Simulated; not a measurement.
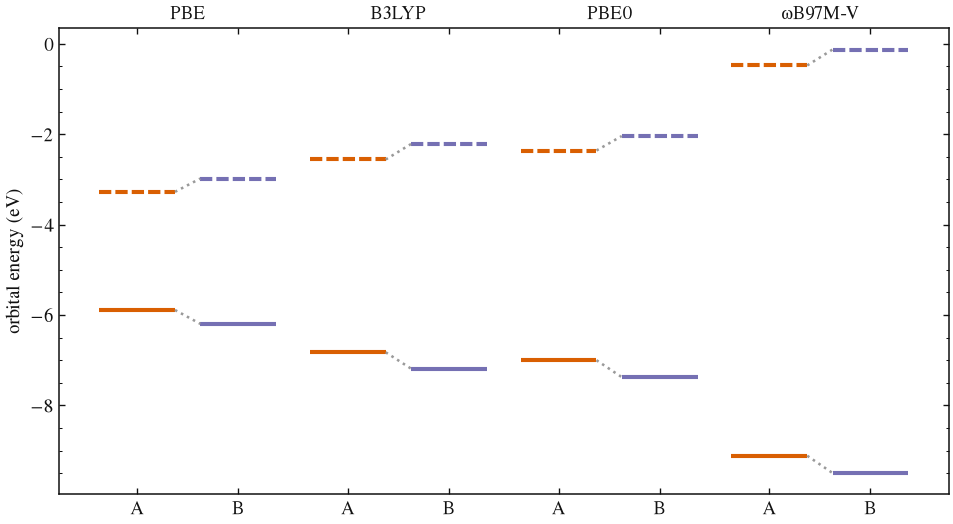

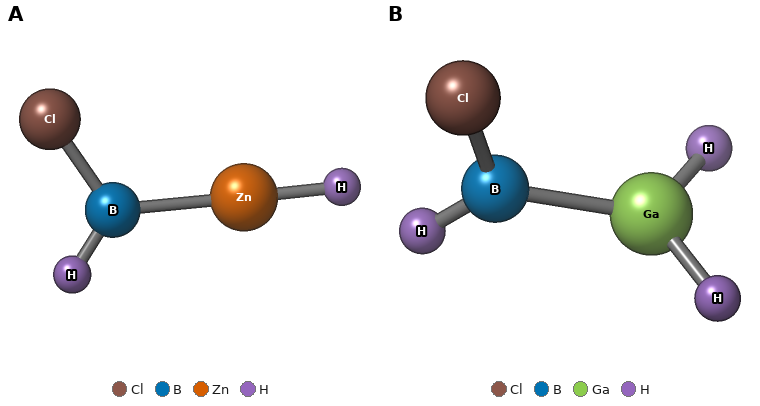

One change: A, ZnBH₂Cl (SMILES Cl[BH][ZnH]), becomes B, GaBH₃Cl (SMILES Cl[BH][GaH2]). ZnH on B is replaced by GaH₂. HOMO (solid) and LUMO (dashed) computed in def2-TZVPP at PBE0-D4/def2-TZVP geometries, both minima by their frequencies, gas phase.

What does the change do to HOMO and LUMO?

Answer. PBE: the HOMO falls by 0.31 eV, the LUMO rises by 0.29 eV, and the separation goes from 2.62 to 3.22 eV. B3LYP: the HOMO falls by 0.36 eV, the LUMO rises by 0.34 eV, and the separation goes from 4.27 to 4.97 eV. PBE0: the HOMO falls by 0.37 eV, the LUMO rises by 0.32 eV, and the separation goes from 4.64 to 5.34 eV. ωB97M-V: the HOMO falls by 0.38 eV, the LUMO rises by 0.35 eV, and the separation goes from 8.64 to 9.37 eV.

Do the functionals agree on the effect?

Answer. They agree on the direction for both levels; the HOMO shift lies between −0.38 and −0.31 eV and the LUMO shift between 0.29 and 0.35 eV, while the separations themselves differ by up to 6.2 eV between functionals.
